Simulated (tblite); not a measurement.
# C$_{5}$H$_{6}$OS: molecular dynamics (part 1 of 2)

System: C$_{5}$H$_{6}$OS (furfuryl mercaptan).
Method: GFN2-xTB Langevin dynamics, gas phase (tblite 0.8.0).

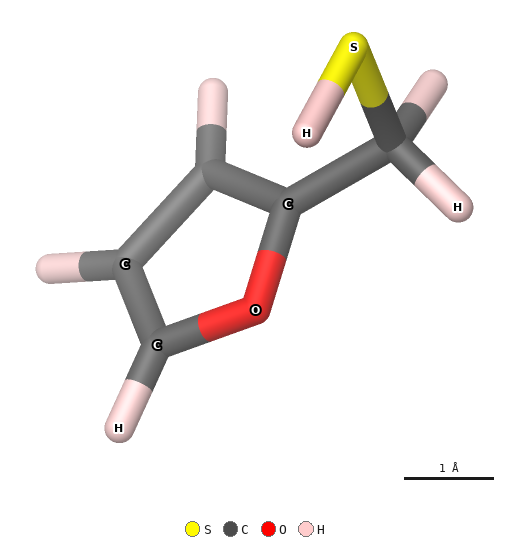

The starting structure (stick view, seen at a tilt). Bond lengths as drawn: C–C 1.36 to 1.48 Å, C–H 1.07 to 1.09 Å, C–O 1.34 to 1.35 Å, C–S 1.85 Å and H–S 1.33 Å.

**Input file**
```
{"job": {"dt": 1.5, "steps": 8000, "equilibration": 400, "friction": 0.005, "h_mass": 4.0, "temperature": 600, "xc": "GFN2-xTB", "basis": "xTB", "kind": "md"}, "charge": 0, "multiplicity": 1}
S     -2.492876     0.604026     1.177199
C     -1.703459    -0.261558    -0.252101
C     -0.229687    -0.178545    -0.194601
C      0.702856    -0.987228     0.389007
C      1.958862    -0.381930     0.144262
C      1.696841     0.749619    -0.562147
O      0.376543     0.884748    -0.770385
H     -1.963690     1.797047     0.917101
H     -2.090546     0.195086    -1.162038
H     -2.041759    -1.292059    -0.170465
H      0.515732    -1.896888     0.921557
H      2.918185    -0.742273     0.453550
H      2.335444     1.511900    -0.961851
```

The first line tells a small driver script what to run in tblite; the rest is the geometry in Å.

Run as:
```bash
OMP_NUM_THREADS=1 python <driver script> task.json out
```

**The program's output**
```
t/fs     T/K   E - E0/eV
     0.0    548.2     0.0000
   525.0    581.4     0.8031
  1050.0    808.3     0.9895
  1575.0    723.3     0.7602
  2100.0    585.7     0.9804
  2625.0    442.4     1.0125
  3150.0    565.7     0.9064
  3675.0    563.0     0.9860
  4200.0    828.7     0.7467
  4725.0    583.1     0.7666
  5250.0    895.6     0.9717
  5775.0    574.3     0.7184
  6300.0    545.0     0.8346
  6825.0    504.0     0.6509
  7350.0    448.4     1.0036
  7875.0    652.7     0.8964
  8400.0    664.4     1.0900
  8925.0    732.0     0.9082
  9450.0    401.3     1.0664
  9975.0    439.0     0.6908
 10500.0    505.1     0.9679
 11025.0    466.7     0.7456
 11550.0    579.3     1.0335
 12075.0    642.8     0.8288
 12600.0    741.6     0.9475
```

**Trajectory as extended XYZ (Å, eV, eV/Å), 25 frames, from step=0 to step=8400**
```
13
Properties=species:S:1:pos:R:3:forces:R:3 step=0 time_fs=0.0 energy=-573.00777 temperature=548.2
S    -2.4929    0.6040    1.1772    0.0000  -0.0010  -0.0010
C    -1.7035   -0.2616   -0.2521    0.0000   0.0000  -0.0010
C    -0.2297   -0.1785   -0.1946    0.0000   0.0000   0.0020
C     0.7029   -0.9872    0.3890    0.0000   0.0000  -0.0010
C     1.9589   -0.3819    0.1443   -0.0010   0.0000   0.0010
C     1.6968    0.7496   -0.5621    0.0020  -0.0010   0.0000
O     0.3765    0.8847   -0.7704    0.0010  -0.0020   0.0010
H    -1.9637    1.7970    0.9171    0.0000   0.0010   0.0000
H    -2.0905    0.1951   -1.1620   -0.0010   0.0010   0.0000
H    -2.0418   -1.2921   -0.1705    0.0000   0.0000   0.0000
H     0.5157   -1.8969    0.9216    0.0010   0.0020  -0.0010
H     2.9182   -0.7423    0.4535   -0.0010   0.0010  -0.0010
H     2.3354    1.5119   -0.9619    0.0000   0.0010   0.0000
13
Properties=species:S:1:pos:R:3:forces:R:3 step=350 time_fs=525.0 energy=-572.20467 temperature=581.4
S    -1.5882   -1.2656    1.0576   -0.7570   0.1960   1.1210
C    -0.8791   -1.0070   -0.5756   -0.5740   0.1310  -0.3700
C     0.4882   -0.4327   -0.5814    1.6480   1.2040  -0.6180
C     1.7164   -0.6135    0.0603   -0.4680   2.2630  -2.2730
C     2.6158    0.4206   -0.4130   -1.6200   1.8640  -1.3580
C     1.8470    1.2238   -1.2853   -0.2850  -1.1940   0.9830
O     0.6081    0.6848   -1.3952   -0.0550  -0.2330   0.4600
H    -0.4594   -1.3888    1.6933    0.5320  -0.1250   0.3920
H    -1.5708   -0.2777   -1.0290    0.3850  -0.0560  -0.1300
H    -1.1362   -1.9770   -1.0113    0.9910   0.0630  -0.6280
H     1.9509   -1.3453    0.7309    0.5190  -1.5290   1.3510
H     3.6186    0.8372   -0.2623   -0.5110  -1.2390   0.5820
H     1.9599    2.2142   -1.7834    0.1960  -1.3450   0.4890
13
Properties=species:S:1:pos:R:3:forces:R:3 step=700 time_fs=1050.0 energy=-572.01831 temperature=808.3
S    -2.0857   -0.8369   -1.4523   -1.4130   0.5350  -1.8000
C    -0.9818   -1.5283   -2.7549    0.5620  -1.2130   0.4850
C     0.2835   -0.7922   -2.8725    2.1560   3.1810  -0.1000
C     1.5892   -1.2333   -2.7329   -2.0510  -3.0140   0.3200
C     2.5154   -0.2006   -2.7030   -2.1410   1.3030  -0.3320
C     1.7424    0.9180   -2.8210   -1.2290   2.1300  -0.6010
O     0.4161    0.6654   -2.9822    0.3930  -2.7410   0.7100
H    -1.4306   -1.1374   -0.4333    1.4040  -0.5970   1.8270
H    -1.6406   -1.4756   -3.6310    0.4020  -0.2560   0.0960
H    -0.6551   -2.6178   -2.4567   -0.9760   1.7540  -0.7170
H     1.6481   -2.3480   -2.6056    0.7910   1.3270  -0.1800
H     3.5344   -0.1488   -2.7055    2.0180  -0.3860   0.2670
H     1.9265    2.0505   -2.8447    0.0850  -2.0220   0.0250
13
Properties=species:S:1:pos:R:3:forces:R:3 step=1050 time_fs=1575.0 energy=-572.24754 temperature=723.3
S    -2.1412   -1.5920   -2.4623   -0.0140   0.0460   0.3000
C    -0.4684   -2.0591   -3.1009    1.5830  -0.9370   1.9710
C     0.7977   -1.5902   -2.3597   -1.4320   2.0720  -2.2080
C     1.4387   -1.9380   -1.2198   -0.7070  -1.0680  -0.6640
C     2.6684   -1.2832   -1.2223   -0.7950   0.5600  -0.9720
C     2.6584   -0.5154   -2.3301    0.7640   3.2600  -0.8550
O     1.5120   -0.5557   -2.9955   -0.8870  -2.3180   0.5330
H    -1.9035   -0.8411   -1.3641    0.3380  -0.2880  -0.3730
H    -0.5112   -1.7713   -4.1259    0.3610   0.3310  -0.5480
H    -0.3282   -3.1687   -3.0210   -0.7970   0.6130  -0.2010
H     1.0465   -2.7094   -0.6156    0.0710  -0.3800   0.7320
H     3.4180   -1.2753   -0.5393    1.6890  -0.3050   1.6920
H     3.2399    0.3968   -2.6660   -0.1750  -1.5850   0.5940
13
Properties=species:S:1:pos:R:3:forces:R:3 step=1400 time_fs=2100.0 energy=-572.02736 temperature=585.7
S    -1.7753   -1.2635   -1.8256    0.0740   1.4800   0.9150
C    -0.4762   -1.9918   -2.8115    1.0960  -0.7150  -0.9090
C     0.8352   -1.7873   -2.1101    0.0480   2.0600  -0.4660
C     1.7493   -2.6047   -1.6302    0.7520  -4.8770   0.8760
C     2.7705   -1.9632   -0.9454    1.1240   2.1860   2.0770
C     2.4447   -0.6162   -0.9304   -1.2980  -0.9200  -2.8260
O     1.3172   -0.5590   -1.7961   -0.1340   2.2760   0.9410
H    -0.9230   -0.3328   -1.2235   -0.9400  -0.6310  -0.4840
H    -0.4548   -1.5975   -3.9003   -0.1510  -0.6010   1.6130
H    -0.7158   -3.0866   -2.7411    0.4190   0.8060  -0.6500
H     1.6603   -3.6950   -1.6252    0.1420   0.3800  -0.2360
H     3.5627   -2.3228   -0.2726   -0.5810  -0.2460  -0.8830
H     2.9275    0.3630   -0.7526   -0.5500  -1.1970   0.0330
13
Properties=species:S:1:pos:R:3:forces:R:3 step=1750 time_fs=2625.0 energy=-571.99532 temperature=442.4
S    -1.0564   -0.9044   -3.6518   -2.1570  -1.8870  -0.2230
C     0.4765   -1.8420   -3.7551   -0.0810  -0.5790  -2.0290
C     1.5221   -1.5506   -2.7566   -2.9470  -4.2450   1.1050
C     1.5895   -2.5374   -1.7293    0.2250   1.6940  -0.6580
C     2.7759   -2.1967   -1.0725    1.6920  -0.9910   1.4750
C     3.3179   -1.1140   -1.7532    1.0710  -0.6820   1.3730
O     2.5246   -0.7648   -2.7412    1.1530   1.8860  -1.2590
H    -0.5741    0.1994   -3.3974    1.2280   2.6850   0.5540
H     0.7424   -1.7427   -4.8605    0.3020  -0.1410   1.3010
H     0.0958   -2.8921   -3.5918    0.6040   0.9540  -0.2760
H     0.8032   -3.2591   -1.5172    0.7320   0.3130   0.0040
H     3.2920   -2.8004   -0.2273   -1.0540   1.3860  -1.5400
H     4.2685   -0.5707   -1.6728   -0.7700  -0.3930   0.1730
13
Properties=species:S:1:pos:R:3:forces:R:3 step=2100 time_fs=3150.0 energy=-572.10140 temperature=565.7
S     0.3999   -1.5530   -5.0288   -2.2220  -1.4660   0.0520
C     1.7129   -0.6501   -4.2906    0.7150   0.0880   0.9500
C     2.4999   -1.2446   -3.0765   -1.7770   2.0120  -2.1460
C     2.3276   -2.2391   -2.1839    1.6950   1.2430   0.2670
C     3.4508   -2.1116   -1.3105   -0.5420   0.4240  -0.5210
C     4.1621   -1.0562   -1.7434    0.9820   1.1980  -0.1530
O     3.5978   -0.5074   -2.8626    0.6000  -0.6220   1.2480
H     1.0365   -2.7272   -5.1687   -0.0600   0.1970   0.0150
H     1.3621    0.4169   -4.3386    0.5080  -0.8980   1.0160
H     2.3210   -0.7766   -5.1322    2.1970   0.5480  -0.9660
H     1.5368   -2.8677   -2.0560   -1.5950  -1.4230   0.0180
H     3.6475   -2.6292   -0.4296    0.1670  -0.8420   0.8630
H     5.0356   -0.5555   -1.2914   -0.6670  -0.4590  -0.6420
13
Properties=species:S:1:pos:R:3:forces:R:3 step=2450 time_fs=3675.0 energy=-572.02175 temperature=563.0
S     2.3121   -1.4991   -5.3968   -1.2090  -0.3890  -1.2600
C     2.1724   -1.4812   -3.5937    0.6550   1.7620   0.4610
C     3.4547   -2.0511   -3.1568    1.9790  -1.1350   0.2500
C     3.8256   -3.3948   -3.2960   -2.0080   1.8760   0.9870
C     5.0563   -3.5305   -2.6027   -1.8330  -0.9020  -1.0640
C     5.4342   -2.3244   -2.2318   -0.4830   3.5620  -0.2650
O     4.4731   -1.3280   -2.5880    0.3780  -2.5040  -0.2000
H     0.9896   -1.6548   -5.7975    0.8290   0.1420   0.4610
H     1.4053   -2.0606   -3.1101   -0.6600  -0.0020  -0.4260
H     2.1242   -0.3859   -3.3513   -0.1850  -0.9260   0.2430
H     3.0296   -4.0698   -3.6144    0.9890  -0.1700   0.0340
H     5.3232   -4.4678   -2.2654    1.2880  -1.3490   0.1750
H     6.3751   -1.9039   -1.9799    0.2590   0.0350   0.6030
13
Properties=species:S:1:pos:R:3:forces:R:3 step=2800 time_fs=4200.0 energy=-572.26105 temperature=828.7
S     1.5701   -1.1195   -4.6065    0.0810  -0.8190   0.8950
C     1.8590   -3.0014   -4.2452    0.7060   1.7020   0.4930
C     3.1421   -3.3180   -3.5883    1.6230   1.1180   0.5330
C     4.1321   -4.1419   -4.0542    0.6300   0.5650   1.4870
C     5.2177   -4.0589   -3.1013   -1.7470   0.0020  -0.9210
C     4.8161   -3.1552   -2.1742    1.9520  -0.8520   2.0460
O     3.6634   -2.6416   -2.4511   -2.9970  -0.4270  -1.3680
H     1.7150   -1.1672   -5.9130    0.0990  -0.1500  -0.3170
H     1.9353   -3.3674   -5.2316   -0.4180  -0.8240  -0.8110
H     1.0378   -3.3338   -3.6450   -0.6120  -0.0150   0.0010
H     4.1427   -4.8383   -4.8485   -0.2630  -0.1390  -0.5300
H     6.0454   -4.6756   -3.2195    1.1980  -0.4510   0.3030
H     5.1915   -3.0195   -1.1074   -0.2520   0.2920  -1.8100
13
Properties=species:S:1:pos:R:3:forces:R:3 step=3150 time_fs=4725.0 energy=-572.24119 temperature=583.1
S     1.8816   -0.5790   -5.5461    0.4410  -0.9300   0.3070
C     1.2674   -2.4243   -5.4618   -0.0790   1.6060  -2.0700
C     2.2325   -3.2978   -4.7989    0.4080  -0.3270  -1.9200
C     3.2389   -4.1081   -5.3188    0.7290   1.7970   0.8520
C     3.8651   -4.6418   -4.1582   -1.6070  -0.1790  -0.8200
C     3.0467   -4.3794   -3.1252   -0.7430   0.8830   1.8160
O     2.1258   -3.4520   -3.4878   -0.3100  -1.0190   0.2910
H     3.1275   -0.9572   -5.9279   -0.4670   0.2880   0.1150
H     1.1185   -2.4773   -6.6280    0.0840  -0.8850   2.3670
H     0.3546   -2.3666   -4.8717   -0.0690   0.0550  -0.3970
H     3.7789   -4.0495   -6.2573   -0.7690  -0.1230   0.1030
H     4.6866   -5.2443   -4.2141    1.6450  -1.3870   0.1890
H     2.9020   -4.6845   -2.0751    0.7360   0.2200  -0.8320
13
Properties=species:S:1:pos:R:3:forces:R:3 step=3500 time_fs=5250.0 energy=-572.03604 temperature=895.6
S     1.5179   -1.2375   -4.6273   -0.6260  -0.5850  -1.2430
C     1.2782   -2.9452   -5.4039    1.0460  -1.4530   2.6900
C     2.6878   -3.6073   -5.5485   -4.5970   3.5040  -1.0020
C     3.6027   -3.4747   -6.5285   -0.7800   0.0670  -0.0780
C     4.5052   -4.5027   -6.3155   -0.3810  -0.5420   0.9800
C     4.0266   -5.1339   -5.1761    1.2100  -0.0670  -0.4130
O     2.8967   -4.5409   -4.7323    1.8910  -2.9200   1.7780
H     1.2608   -0.5724   -5.7866    0.1740  -0.1920   0.5690
H     0.7741   -2.9908   -6.3323   -0.4600   0.6030  -0.6880
H     0.6361   -3.6083   -4.6179    1.5240   1.5310  -1.5710
H     3.4375   -2.7839   -7.2816    0.4080   0.9150  -1.2650
H     5.2682   -4.7198   -7.0110    0.7090  -0.4160   0.1170
H     4.5267   -5.8354   -4.5522   -0.1170  -0.4440   0.1260
13
Properties=species:S:1:pos:R:3:forces:R:3 step=3850 time_fs=5775.0 energy=-572.28941 temperature=574.3
S     0.2167   -1.5815   -4.4150   -0.1780  -0.1070   0.5650
C     0.3216   -3.3294   -4.9959   -3.9140   0.5450  -1.2060
C     1.5874   -3.9173   -5.1648    2.1260  -0.9540   1.1270
C     2.4932   -3.9829   -6.2105   -0.4240   0.9260   1.4750
C     3.7436   -4.3384   -5.6497   -0.7290  -1.3020   0.1830
C     3.4119   -4.6844   -4.3470   -0.1570   1.2680  -1.9010
O     2.1604   -4.3708   -3.9793    0.8950  -0.0340  -2.1380
H     1.0510   -1.0889   -5.2748    0.5590   0.3730  -0.5870
H    -0.2874   -3.3755   -5.9281    0.6420   0.3570  -0.1260
H    -0.4239   -3.7769   -4.3337    0.7160  -0.4930   0.6690
H     2.2385   -3.6087   -7.1579    0.0570   0.1130  -0.9010
H     4.6910   -4.5311   -6.1897   -0.9960   0.2490   0.6950
H     4.0932   -5.0541   -3.6970    1.4020  -0.9410   2.1450
13
Properties=species:S:1:pos:R:3:forces:R:3 step=4200 time_fs=6300.0 energy=-572.17316 temperature=545.0
S     0.9678   -0.1526   -5.3320   -0.1680   0.2220  -1.3340
C     1.1881   -1.5648   -4.2781    1.7260  -0.0170   2.0220
C     1.4895   -2.7595   -5.0494    0.1670  -2.6500  -0.0090
C     2.2966   -3.0323   -6.1209    0.5900   0.8340  -0.3210
C     2.1057   -4.4083   -6.4722   -1.1410  -0.2250   1.0590
C     1.2293   -4.9592   -5.5653   -0.6970   2.4260   1.8300
O     0.9025   -3.9365   -4.6082    0.4760  -0.2000  -2.2360
H     1.1362    0.6020   -4.3134    0.0550   1.2050   0.7710
H     0.2978   -1.6998   -3.6671   -0.0400  -0.1590   0.0520
H     2.0928   -1.3411   -3.5518   -1.4350  -0.2860  -1.0930
H     2.9943   -2.2614   -6.5736   -1.1720  -1.3380   0.3950
H     2.4633   -4.9516   -7.3068    0.4450  -0.0290  -0.3920
H     0.5473   -5.7871   -5.3182    1.1930   0.2170  -0.7450
```

Timing: the tblite run behind this (13 atoms in its input) took 70 s of wall time on one thread of Arm Neoverse N1, with a peak memory of 0.47 GiB. The host was shared with other jobs, which can slow a run.
